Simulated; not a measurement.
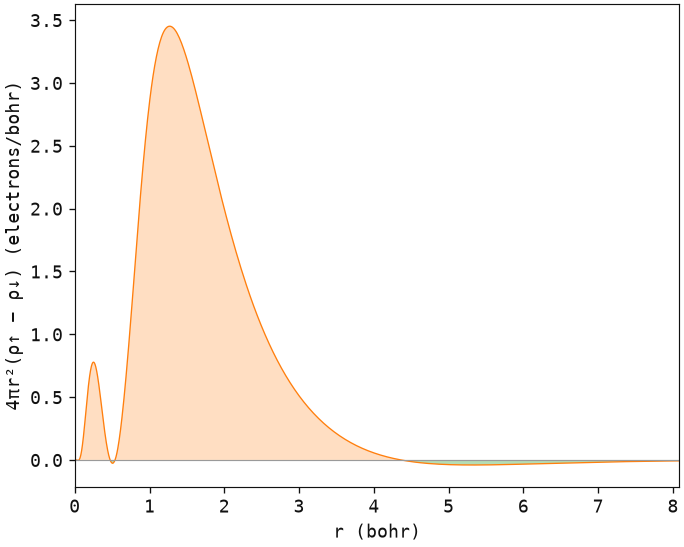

System: the neutral technetium atom, configuration [Kr] 4d5 5s2 (high spin). Theory: non-relativistic Kohn-Sham, r2SCAN, spin-polarised, spherical densities, point nucleus (computed with the in-house radial solver).

The plot shows the radial spin density.

Describe it and give its main numbers.

Answer. The curve integrates to 5 unpaired electrons, held by 4d (+5). Its largest value, 3.45 electrons/bohr, lies near r = 1.3 bohr. Regions of the opposite sign hold 0.10 electrons in all, from the polarisation of filled shells. At the nucleus the spin density is 0.745 bohr⁻³.

Timing: the run behind this took 0.18 s of wall time on one thread (processor not recorded).
